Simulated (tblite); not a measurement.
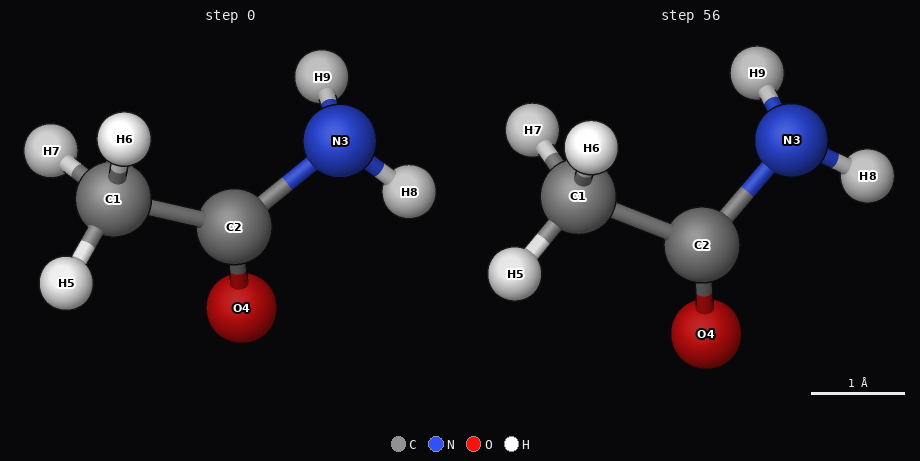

The structure of C$_{2}$H$_{5}$NO (charge −1, multiplicity 2) before (left) and after (right) a relaxation, at one scale.

Style: ball-and-stick. Shown at a tilt.

Theory: tblite 0.8.0, GFN2-xTB geometry optimisation, gas phase. 

**Describe what moved and what it gained.**

Over 56 geometry steps the energy falls by 0.455 eV. H7 moves most after the best rigid fit: 0.32 Å. By element the largest moves are H 0.32 Å, O 0.30 Å, C 0.24 Å, N 0.10 Å. Near-neighbour distances that change, for instance: C2–O4 1.244 → 1.306 Å, C1–C2 1.475 → 1.521 Å, C2–N3 1.464 → 1.486 Å, N3–H9 1.017 → 1.035 Å. Bond angles that change, for instance: C1–C2–N3 123.4° → 109.4°, N3–C2–O4 113.9° → 118.8°, C2–N3–H9 105.5° → 110.4°. The run took 0.17 s on 1 thread of Arm Neoverse V1, with other jobs on the host.
